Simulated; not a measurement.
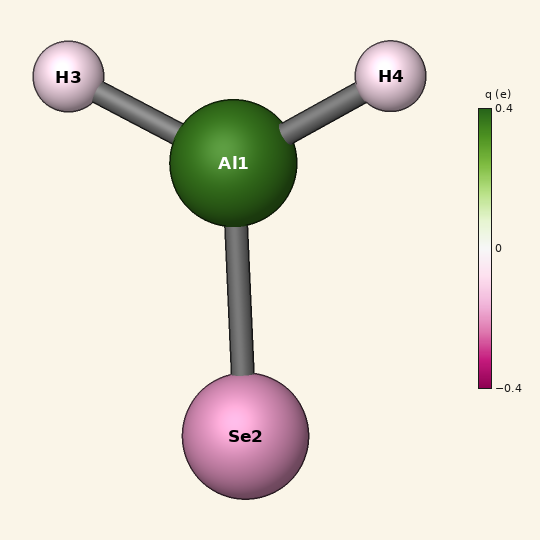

Atoms are coloured by their Mulliken charges. State: neutral, doublet. The computed structure is the end point of a PBE0-D4/def2-TZVP optimisation. No frequency run is at hand to confirm it as a minimum. Level of theory: UKS PBE0-D4/def2-TZVP.

Give the Mulliken charges atom by atom.

```
atom  value (e)
 Al1       0.36
 Se2      −0.20
  H3      −0.08
  H4      −0.08
```

Mulliken values depend strongly on the basis set and can even reverse the polarity of a bond.

The PBE0-D4/def2-TZVP relaxation behind this (4 atoms in its input) needed 24 s (wall time) on 2 threads of Arm Neoverse V1. The host was shared, and the program was a development build.
